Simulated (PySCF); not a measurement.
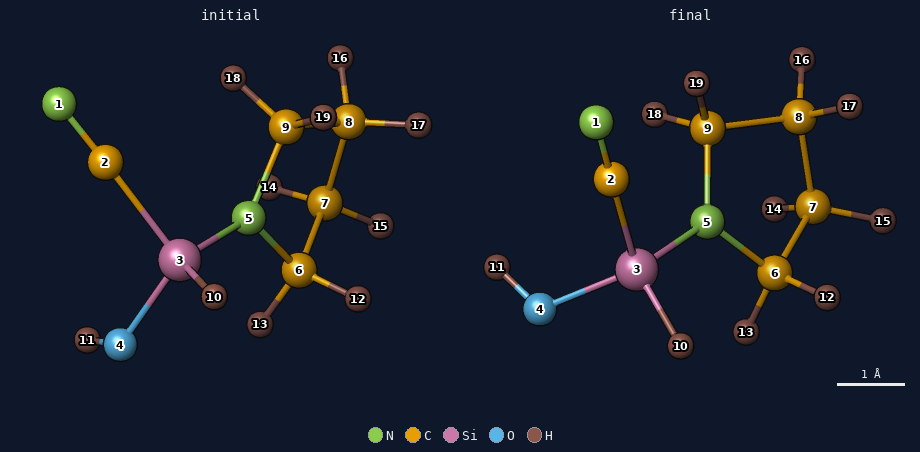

The structure of C₅H₁₀N₂OSi before (left) and after (right) a relaxation, at one scale.

A ball-and-stick model, seen from a free direction.

The start comes from GFN2-xTB. Its atoms were then displaced at random by about 0.01 Å.

Computed with PySCF 2.14.0, density-fitted response routines, PBE0-D3(BJ)/def2-SVP geometry optimisation, gas phase. 

Q: Describe what moved and what it gained.

A: The largest move after the best rigid fit is that of N1, 1.66 Å. By element the largest moves are N 1.66 Å, H 1.53 Å, C 1.00 Å, O 0.82 Å, Si 0.21 Å. Among the contacts that change: Si3–H10 1.448 → 1.478 Å, N5–C6 1.437 → 1.467 Å, C9–H18 1.079 → 1.108 Å, C6–H13 1.074 → 1.103 Å. Among the angles between lasting bonds that change: N5–Si3–H10 121.4° → 110.4°, O4–Si3–N5 112.7° → 118.7°, O4–Si3–H10 100.5° → 105.0°. Among other motions, torsion angles change about Si3–N5 by about 60°, N5–C9 by about 25°, C8–C9 by about 25°. Over 20 geometry steps the energy falls by 4.15 kcal/mol.

Run time: the PBE0-D3(BJ)/def2-SVP geometry optimisation behind this (19 atoms in its input) took 15 min (wall time) on one thread of Intel Xeon at 2.5 GHz, with a peak memory of 0.77 GiB. The host was shared with other jobs.
